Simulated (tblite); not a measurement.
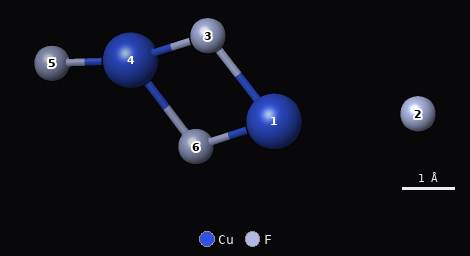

*The input geometry (ball-and-stick view, seen at a tilt; atoms are numbered from 1 in the order of the input). Sticks mark near contacts.*

**Cu2F4: geometry relaxation (part 1 of 2)**

Cu2F4 (Cu2(F)4), multiplicity 3, computed with GFN2-xTB, R-SCC, ddCPCM solvent (tblite 0.8.0).

A bond length was changed on purpose from its optimised value.

**Output**
```
Step     Time          Energy          fmax
BFGS:    0 18:13:33     -727.799021        0.696326
BFGS:    1 18:13:33     -727.815194        0.591503
BFGS:    2 18:13:34     -727.863256        0.626840
BFGS:    3 18:13:34     -727.896977        0.846995
BFGS:    4 18:13:35     -728.144744        1.798202
BFGS:    5 18:13:35     -728.540608        1.845481
BFGS:    6 18:13:35     -728.725138        1.567977
BFGS:    7 18:13:35     -728.815790        1.353961
BFGS:    8 18:13:35     -728.865156        1.331999
BFGS:    9 18:13:36     -729.139524        3.945133
BFGS:   10 18:13:36     -729.298070        1.168955
BFGS:   11 18:13:36     -729.388051        0.859327
BFGS:   12 18:13:36     -729.527946        1.098007
BFGS:   13 18:13:36     -729.547484        0.953568
BFGS:   14 18:13:36     -729.603091        0.565193
BFGS:   15 18:13:36     -729.625874        0.654665
BFGS:   16 18:13:36     -729.640048        0.759044
BFGS:   17 18:13:36     -729.710277        0.904621
BFGS:   18 18:13:36     -729.760263        0.935386
BFGS:   19 18:13:36     -729.847042        0.653921
BFGS:   20 18:13:36     -729.872584        0.425629
BFGS:   21 18:13:37     -729.880693        0.372027
BFGS:   22 18:13:37     -729.886187        0.403098
BFGS:   23 18:13:37     -729.897838        0.511908
BFGS:   24 18:13:37     -729.910524        0.341356
BFGS:   25 18:13:37     -729.914652        0.228332
BFGS:   26 18:13:37     -729.915913        0.201030
BFGS:   27 18:13:37     -729.917033        0.178569
BFGS:   28 18:13:37     -729.918637        0.176238
BFGS:   29 18:13:37     -729.922693        0.292602
BFGS:   30 18:13:37     -729.929619        0.366110
BFGS:   31 18:13:37     -729.938363        0.298938
BFGS:   32 18:13:37     -729.942828        0.134946
BFGS:   33 18:13:37     -729.943696        0.129311
BFGS:   34 18:13:37     -729.943923        0.130949
BFGS:   35 18:13:37     -729.944045        0.130214
BFGS:   36 18:13:37     -729.944301        0.121704
BFGS:   37 18:13:37     -729.944626        0.106918
BFGS:   38 18:13:37     -729.945018        0.105015
BFGS:   39 18:13:37     -729.945322        0.093263
BFGS:   40 18:13:37     -729.945499        0.076560
BFGS:   41 18:13:37     -729.945596        0.077982
BFGS:   42 18:13:37     -729.945705        0.081901
BFGS:   43 18:13:37     -729.945929        0.088666
BFGS:   44 18:13:38     -729.946346        0.094531
BFGS:   45 18:13:38     -729.946912        0.087191
BFGS:   46 18:13:38     -729.947375        0.057925
BFGS:   47 18:13:38     -729.947578        0.039257
BFGS:   48 18:13:38     -729.947651        0.035769
BFGS:   49 18:13:38     -729.947742        0.033078
BFGS:   50 18:13:38     -729.947886        0.028983
BFGS:   51 18:13:38     -729.948023        0.022038
BFGS:   52 18:13:38     -729.948081        0.009918
converged: True after 52 steps
E: -729.948081 eV
Dipole: 0.0243 D
Cu1 +0.8223
F2 -0.4238
F3 -0.3987
Cu4 +0.8225
F5 -0.4238
F6 -0.3986
Final positions (angstrom):
Cu     0.382067     0.612150    -0.026520
F      1.801603    -0.348509    -0.001485
F     -0.912254     1.874195    -0.047992
Cu    -2.708017     0.777157    -0.035890
F     -4.125964     1.741121    -0.047291
F     -1.412665    -0.485043    -0.018908
largest displacement 1.3048 angstrom
```

**Trajectory as extended XYZ (Å, eV, eV/Å), 53 frames, from step=0 to step=52**
```
6
Properties=species:S:1:pos:R:3:forces:R:3 step=0 energy=-727.79902
Cu    0.0000    0.0000    0.0000    0.6570   0.2308   0.0003
F     3.0590    0.0000    0.0000   -0.4403  -0.0058  -0.0002
F    -1.0208    1.8269    0.0000    0.1726   0.1495   0.0005
Cu   -2.7782    1.3902   -0.0517    0.3571  -0.0151   0.0222
F    -4.4764    1.3883   -0.1153   -0.2880  -0.0383  -0.0089
F    -1.7588   -0.4344   -0.0112   -0.4584  -0.3211  -0.0139
6
Properties=species:S:1:pos:R:3:forces:R:3 step=1 energy=-727.81519
Cu    0.0094    0.0033    0.0000    0.5528   0.2104  -0.0005
F     3.0527   -0.0001    0.0000   -0.4652  -0.0048  -0.0002
F    -1.0183    1.8290    0.0000    0.1944   0.1129   0.0011
Cu   -2.7731    1.3900   -0.0513    0.1927  -0.0345   0.0156
F    -4.4805    1.3878   -0.1154   -0.1421  -0.0377  -0.0031
F    -1.7653   -0.4390   -0.0114   -0.3326  -0.2464  -0.0129
6
Properties=species:S:1:pos:R:3:forces:R:3 step=2 energy=-727.86326
Cu    0.0566    0.0211    0.0000    0.2328   0.1595  -0.0025
F     3.0141   -0.0005    0.0000   -0.6268   0.0017  -0.0001
F    -1.0023    1.8388    0.0001    0.2094  -0.0868   0.0009
Cu   -2.7553    1.3873   -0.0500   -0.2267  -0.1096  -0.0039
F    -4.4939    1.3846   -0.1157    0.2984  -0.0338   0.0146
F    -1.7945   -0.4603   -0.0124    0.1129   0.0690  -0.0090
6
Properties=species:S:1:pos:R:3:forces:R:3 step=3 energy=-727.89698
Cu    0.0984    0.0383   -0.0001    0.1990   0.1520  -0.0019
F     2.9712   -0.0008    0.0000   -0.8469   0.0122  -0.0001
F    -0.9858    1.8445    0.0002    0.1612  -0.2525  -0.0011
Cu   -2.7453    1.3830   -0.0490   -0.3120  -0.1524  -0.0118
F    -4.4987    1.3815   -0.1157    0.4777  -0.0303   0.0222
F    -1.8150   -0.4755   -0.0135    0.3211   0.2710  -0.0073
6
Properties=species:S:1:pos:R:3:forces:R:3 step=4 energy=-728.14474
Cu    0.2834    0.1145   -0.0004    0.7721   0.0094  -0.0023
F     2.7730   -0.0017   -0.0001   -1.7961   0.0863   0.0008
F    -0.9141    1.8645    0.0004   -0.1472  -0.6097  -0.0075
Cu   -2.7034    1.3625   -0.0447   -0.5491  -0.4104  -0.0366
F    -4.5145    1.3677   -0.1153    1.0552  -0.0058   0.0467
F    -1.8996   -0.5364   -0.0180    0.6651   0.9303  -0.0011
6
Properties=species:S:1:pos:R:3:forces:R:3 step=5 energy=-728.54061
Cu    0.4694    0.1825   -0.0007    0.7771   0.2958  -0.0044
F     2.5730   -0.0011   -0.0001   -1.8451   0.0388   0.0010
F    -0.8526    1.8800    0.0006   -0.2545  -0.9757  -0.0094
Cu   -2.6679    1.3386   -0.0411   -0.6617  -0.6644  -0.0493
F    -4.5207    1.3552   -0.1146    1.3539   0.0053   0.0598
F    -1.9765   -0.5840   -0.0221    0.6303   1.3002   0.0024
6
Properties=species:S:1:pos:R:3:forces:R:3 step=6 energy=-728.72514
Cu    0.6540    0.2459   -0.0010   -0.8538   0.9694  -0.0004
F     2.3730    0.0002   -0.0002   -0.0225  -0.1948   0.0003
F    -0.7901    1.8993    0.0008   -0.1821  -1.3156  -0.0109
Cu   -2.6319    1.3181   -0.0374   -0.6476  -0.8401  -0.0600
F    -4.5296    1.3427   -0.1141    1.5664  -0.0059   0.0696
F    -2.0506   -0.6351   -0.0262    0.1396   1.3870   0.0015
6
Properties=species:S:1:pos:R:3:forces:R:3 step=7 energy=-728.81579
Cu    0.5720    0.2311   -0.0009    0.3868   0.6151  -0.0024
F     2.4547   -0.0026   -0.0001   -1.3069  -0.0306   0.0006
F    -0.8213    1.8739    0.0006   -0.2091  -1.1453  -0.0101
Cu   -2.6552    1.3144   -0.0398   -0.5520  -0.7493  -0.0484
F    -4.5063    1.3483   -0.1134    1.3218   0.0048   0.0589
F    -2.0191   -0.5940   -0.0244    0.3595   1.3054   0.0015
6
Properties=species:S:1:pos:R:3:forces:R:3 step=8 energy=-728.86516
Cu    0.5666    0.2317   -0.0009    0.3689   0.6087  -0.0026
F     2.4463   -0.0023   -0.0001   -1.2907  -0.0356   0.0007
F    -0.8207    1.8682    0.0005   -0.2388  -1.1324  -0.0106
Cu   -2.6609    1.3115   -0.0402   -0.4080  -0.7303  -0.0426
F    -4.4934    1.3479   -0.1129    1.1965   0.0106   0.0539
F    -2.0131   -0.5859   -0.0245    0.3720   1.2790   0.0012
6
Properties=species:S:1:pos:R:3:forces:R:3 step=9 energy=-729.13952
Cu    0.4888    0.2480    0.0005   -0.0689   0.5437  -0.0090
F     2.2783    0.0009   -0.0001   -0.6645  -0.1850   0.0028
F    -0.8103    1.7716   -0.0016   -0.5074  -0.6397  -0.0097
Cu   -2.7276    1.2613   -0.0464    3.9051  -0.5475   0.1191
F    -4.2938    1.3409   -0.1037   -3.1381   0.2923  -0.1083
F    -1.9106   -0.4516   -0.0268    0.4737   0.5362   0.0051
6
Properties=species:S:1:pos:R:3:forces:R:3 step=10 energy=-729.29807
Cu    0.5292    0.2529    0.0002   -0.4227   0.6557  -0.0067
F     2.2825   -0.0003   -0.0001   -0.3432  -0.2233   0.0020
F    -0.8024    1.7983   -0.0011   -0.3476  -0.8134  -0.0078
Cu   -2.6782    1.2704   -0.0434    1.0564  -0.5003   0.0159
F    -4.3676    1.3424   -0.1066   -0.3812   0.1021  -0.0077
F    -1.9387   -0.4927   -0.0270    0.4382   0.7791   0.0042
6
Properties=species:S:1:pos:R:3:forces:R:3 step=11 energy=-729.38805
Cu    0.5038    0.2604    0.0003   -0.3362   0.5601  -0.0080
F     2.2509   -0.0027   -0.0001   -0.2959  -0.2448   0.0022
F    -0.8050    1.7740   -0.0016   -0.2664  -0.5723  -0.0029
Cu   -2.6630    1.2573   -0.0437    0.7860  -0.3472   0.0097
F    -4.3523    1.3437   -0.1057   -0.3710   0.1072  -0.0071
F    -1.9097   -0.4616   -0.0273    0.4836   0.4969   0.0061
6
Properties=species:S:1:pos:R:3:forces:R:3 step=12 energy=-729.52795
Cu    0.4247    0.2946    0.0006   -0.2888   0.1494  -0.0158
F     2.1428   -0.0162    0.0001   -0.3315  -0.1116   0.0037
F    -0.8135    1.6944   -0.0029    0.5566   0.3520   0.0195
Cu   -2.6112    1.2129   -0.0451   -0.5103   0.2945  -0.0190
F    -4.3080    1.3496   -0.1026   -0.1815   0.1123   0.0005
F    -1.8100   -0.3642   -0.0282    0.7555  -0.7967   0.0110
6
Properties=species:S:1:pos:R:3:forces:R:3 step=13 energy=-729.54748
Cu    0.4330    0.3062    0.0003   -0.5252   0.2605  -0.0147
F     2.1233   -0.0186    0.0001   -0.0529  -0.2058   0.0034
F    -0.8025    1.6956   -0.0027    0.4341   0.2751   0.0173
Cu   -2.6136    1.2116   -0.0451   -0.3593   0.1988  -0.0157
F    -4.3087    1.3503   -0.1025   -0.2019   0.1132  -0.0001
F    -1.8067   -0.3741   -0.0283    0.7052  -0.6418   0.0099
6
Properties=species:S:1:pos:R:3:forces:R:3 step=14 energy=-729.60309
Cu    0.4293    0.3598   -0.0010   -0.4278   0.1276  -0.0110
F     2.0751   -0.0362    0.0004    0.2565  -0.3597   0.0022
F    -0.7688    1.6891   -0.0015   -0.0983   0.4538   0.0106
Cu   -2.6242    1.2020   -0.0461   -0.0322  -0.0670  -0.0055
F    -4.3162    1.3586   -0.1018   -0.2027   0.0999  -0.0006
F    -1.7703   -0.4023   -0.0280    0.5046  -0.2546   0.0042
6
Properties=species:S:1:pos:R:3:forces:R:3 step=15 energy=-729.62587
Cu    0.4254    0.3915   -0.0022    0.0717  -0.1183  -0.0060
F     2.0779   -0.0529    0.0006   -0.0377  -0.2958   0.0000
F    -0.7559    1.6997   -0.0004   -0.4401   0.4847   0.0045
Cu   -2.6375    1.1986   -0.0467    0.1231  -0.2415  -0.0010
F    -4.3350    1.3666   -0.1021   -0.0999   0.0685   0.0022
F    -1.7502   -0.4325   -0.0272    0.3829   0.1024   0.0002
6
Properties=species:S:1:pos:R:3:forces:R:3 step=16 energy=-729.64005
Cu    0.4212    0.4074   -0.0028    0.2428  -0.2300  -0.0049
F     2.0692   -0.0656    0.0007   -0.1094  -0.2679  -0.0010
F    -0.7574    1.7051    0.0000   -0.5108   0.5614   0.0035
Cu   -2.6380    1.1889   -0.0472    0.0306  -0.2385  -0.0024
F    -4.3406    1.3717   -0.1019    0.0053   0.0458   0.0056
F    -1.7296   -0.4364   -0.0269    0.3414   0.1292  -0.0008
6
Properties=species:S:1:pos:R:3:forces:R:3 step=17 energy=-729.71028
Cu    0.4132    0.4875   -0.0066    0.7609  -0.4891   0.0091
F     2.0353   -0.1499    0.0013   -0.5350  -0.0165  -0.0089
F    -0.7918    1.7655    0.0030   -0.5350   0.4652  -0.0065
Cu   -2.6468    1.1252   -0.0498   -0.3349  -0.2110  -0.0043
F    -4.3753    1.4020   -0.1009    0.5093  -0.0842   0.0183
F    -1.6098   -0.4593   -0.0249    0.1346   0.3357  -0.0077
6
Properties=species:S:1:pos:R:3:forces:R:3 step=18 energy=-729.76026
Cu    0.4063    0.5325   -0.0085    0.7708  -0.5295   0.0185
F     1.9818   -0.2034    0.0014   -0.4925   0.0653  -0.0131
F    -0.8237    1.7955    0.0042   -0.4450   0.5302  -0.0098
Cu   -2.6465    1.0723   -0.0517   -0.4840  -0.1823   0.0011
F    -4.3721    1.4185   -0.0992    0.6263  -0.1035   0.0167
F    -1.5209   -0.4443   -0.0244    0.0243   0.2198  -0.0133
6
Properties=species:S:1:pos:R:3:forces:R:3 step=19 energy=-729.84704
Cu    0.4071    0.5996   -0.0112    0.3109  -0.2044   0.0307
F     1.8815   -0.3031    0.0014   -0.2165   0.1164  -0.0146
F    -0.9004    1.8689    0.0061   -0.0967   0.3470  -0.0210
Cu   -2.6540    0.9660   -0.0549   -0.4688  -0.2329   0.0129
F    -4.3484    1.4460   -0.0954    0.6511  -0.0597   0.0135
F    -1.3610   -0.4064   -0.0240   -0.1799   0.0336  -0.0215
6
Properties=species:S:1:pos:R:3:forces:R:3 step=20 energy=-729.87258
Cu    0.4084    0.6198   -0.0115   -0.0180   0.0906   0.0304
F     1.8310   -0.3419    0.0010    0.0415   0.0320  -0.0112
F    -0.9377    1.9039    0.0062    0.0615   0.2225  -0.0242
Cu   -2.6629    0.9142   -0.0559   -0.1880  -0.2324   0.0232
F    -4.3177    1.4552   -0.0933    0.4255  -0.0082   0.0068
F    -1.2963   -0.3801   -0.0246   -0.3225  -0.1045  -0.0250
6
Properties=species:S:1:pos:R:3:forces:R:3 step=21 energy=-729.88069
Cu    0.4124    0.6069   -0.0104   -0.2700   0.2545   0.0265
F     1.8377   -0.3331    0.0007    0.1473  -0.0584  -0.0091
F    -0.9375    1.9096    0.0054    0.1254   0.0776  -0.0232
Cu   -2.6684    0.9162   -0.0552    0.0600  -0.2833   0.0253
F    -4.3037    1.4513   -0.0932    0.1799   0.0733   0.0023
F    -1.3157   -0.3799   -0.0254   -0.2426  -0.0637  -0.0218
6
Properties=species:S:1:pos:R:3:forces:R:3 step=22 energy=-729.88619
Cu    0.4093    0.6136   -0.0098   -0.2281   0.2380   0.0243
F     1.8320   -0.3406    0.0004    0.0928  -0.0174  -0.0083
F    -0.9396    1.9232    0.0049    0.1156  -0.0112  -0.0234
Cu   -2.6736    0.9032   -0.0548    0.2333  -0.3276   0.0270
F    -4.2937    1.4543   -0.0928    0.0501   0.1168   0.0005
F    -1.3097   -0.3827   -0.0260   -0.2637   0.0014  -0.0200
6
Properties=species:S:1:pos:R:3:forces:R:3 step=23 energy=-729.89784
Cu    0.3957    0.6213   -0.0075   -0.0889   0.2018   0.0143
F     1.8185   -0.3431   -0.0004    0.0285   0.0202  -0.0052
F    -0.9322    1.9396    0.0029    0.0703  -0.0805  -0.0188
Cu   -2.6741    0.8795   -0.0529    0.3778  -0.3446   0.0241
F    -4.2680    1.4594   -0.0921   -0.1587   0.1932  -0.0013
F    -1.3152   -0.3856   -0.0281   -0.2290   0.0099  -0.0129
6
Properties=species:S:1:pos:R:3:forces:R:3 step=24 energy=-729.91052
Cu    0.3769    0.6413   -0.0042    0.1513   0.1072  -0.0003
F     1.7917   -0.3498   -0.0016   -0.0577   0.0790  -0.0006
F    -0.9163    1.9652    0.0000   -0.0188  -0.1489  -0.0127
Cu   -2.6672    0.8405   -0.0498    0.2331  -0.2491   0.0121
F    -4.2411    1.4716   -0.0912   -0.1536   0.1971   0.0024
F    -1.3192   -0.3977   -0.0313   -0.1542   0.0148  -0.0009
6
Properties=species:S:1:pos:R:3:forces:R:3 step=25 energy=-729.91465
Cu    0.3695    0.6526   -0.0025    0.2092   0.0912  -0.0084
F     1.7723   -0.3503   -0.0022   -0.0194   0.0553   0.0020
F    -0.9040    1.9750   -0.0017   -0.0748  -0.1526  -0.0087
Cu   -2.6598    0.8203   -0.0479    0.0143  -0.1354   0.0006
F    -4.2295    1.4799   -0.0907   -0.0435   0.1542   0.0082
F    -1.3236   -0.4064   -0.0330   -0.0857  -0.0127   0.0063
6
Properties=species:S:1:pos:R:3:forces:R:3 step=26 energy=-729.91591
Cu    0.3707    0.6569   -0.0024    0.1694   0.1078  -0.0098
F     1.7652   -0.3500   -0.0023    0.0331   0.0233   0.0024
F    -0.9001    1.9760   -0.0021   -0.0889  -0.1555  -0.0082
Cu   -2.6578    0.8158   -0.0475   -0.0646  -0.1026  -0.0030
F    -4.2297    1.4842   -0.0904    0.0320   0.1224   0.0108
F    -1.3235   -0.4117   -0.0333   -0.0811   0.0046   0.0077
6
Properties=species:S:1:pos:R:3:forces:R:3 step=27 energy=-729.91703
Cu    0.3731    0.6580   -0.0025    0.1009   0.1408  -0.0102
F     1.7615   -0.3470   -0.0023    0.1018  -0.0235   0.0025
F    -0.8976    1.9728   -0.0026   -0.0962  -0.1502  -0.0079
Cu   -2.6571    0.8146   -0.0473   -0.1011  -0.0915  -0.0049
F    -4.2301    1.4891   -0.0901    0.0763   0.1032   0.0122
F    -1.3249   -0.4164   -0.0333   -0.0816   0.0212   0.0083
6
Properties=species:S:1:pos:R:3:forces:R:3 step=28 energy=-729.91864
Cu    0.3751    0.6592   -0.0029    0.0361   0.1693  -0.0105
F     1.7586   -0.3440   -0.0022    0.1624  -0.0632   0.0026
F    -0.8975    1.9687   -0.0035   -0.0991  -0.1456  -0.0075
Cu   -2.6581    0.8110   -0.0470   -0.1169  -0.0868  -0.0065
F    -4.2291    1.4988   -0.0894    0.1157   0.0812   0.0135
F    -1.3243   -0.4225   -0.0332   -0.0982   0.0450   0.0084
6
Properties=species:S:1:pos:R:3:forces:R:3 step=29 energy=-729.92269
Cu    0.3769    0.6569   -0.0035   -0.0724   0.2164  -0.0123
F     1.7597   -0.3326   -0.0020    0.2599  -0.1343   0.0034
F    -0.8991    1.9557   -0.0063   -0.1036  -0.1303  -0.0056
Cu   -2.6625    0.8023   -0.0463   -0.1279  -0.0785  -0.0103
F    -4.2220    1.5261   -0.0872    0.1597   0.0449   0.0156
F    -1.3282   -0.4374   -0.0328   -0.1157   0.0817   0.0092
6
Properties=species:S:1:pos:R:3:forces:R:3 step=30 energy=-729.92962
Cu    0.3757    0.6481   -0.0047   -0.1575   0.2393  -0.0156
F     1.7720   -0.3118   -0.0017    0.3176  -0.1820   0.0049
F    -0.9081    1.9322   -0.0117   -0.0978  -0.1090  -0.0020
Cu   -2.6729    0.7860   -0.0450   -0.1289  -0.0513  -0.0122
F    -4.2057    1.5782   -0.0829    0.2056  -0.0183   0.0150
F    -1.3362   -0.4615   -0.0321   -0.1391   0.1213   0.0099
```

The tblite run behind this (6 atoms in its input) took 6.6 s on one thread of AMD EPYC 7R13 (Zen 3). The host was shared with other jobs, which can slow a run.
